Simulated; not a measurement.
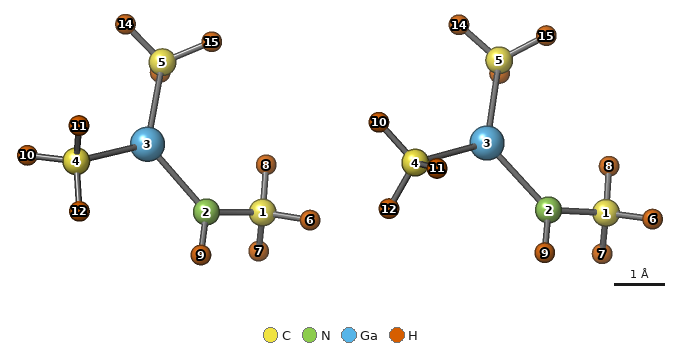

Two geometries of C₃H₁₀GaN, drawn at one scale. One is the start of a relaxation, the other its converged end. A ball-and-stick model, seen from a free direction.

All numbers below come from RKS PBE0-D4/def2-TZVP. (force threshold 0.005 eV/Å; at most 150 steps)

Question: Which geometry has the lower energy?

Answer: The left one is the relaxed one. The start comes from GFN2-xTB. The energy falls by 8.84 kJ/mol in 31 accepted moves (38 points after the start). The largest force component goes from 0.61 to 0.0046 eV/Å. The line search rejected the trial steps at points 13, 16, 17, 27, 29, 30, 37 of the run, counted from 0. The forces were under the threshold at step 31 (counted from 0), but the run went on from there. The atom that moves furthest after the best rigid fit is an H atom (0.96 Å). By element the largest moves are H 0.96 Å, C 0.16 Å, N 0.08 Å, Ga 0.04 Å. Among the contacts that change: C–Ga 2.037 → 1.966 Å, C–N 1.458 → 1.442 Å, Ga–N 1.839 → 1.827 Å, H–N 1.015 → 1.008 Å. Among the angles between lasting bonds that change: C–N–H 110.3° → 112.9°, N–Ga–C 114.4° → 116.6°. Among other motions, groups turn about C–Ga by about 55°.

Timing: a run of the PBE0-D4/def2-TZVP relaxation behind this (15 atoms in its input) took 69 s of wall time on one NVIDIA H100 GPU, with 2 threads of AMD EPYC 7R13. Launch command: `dft run in.yaml --threads 2 --pin off --events-out ev --progress --plain --max-ram 32768MiB --backend cuda --devices 0, --max-vram 18GiB`. The host and GPU were shared with other jobs. The program was a development build.
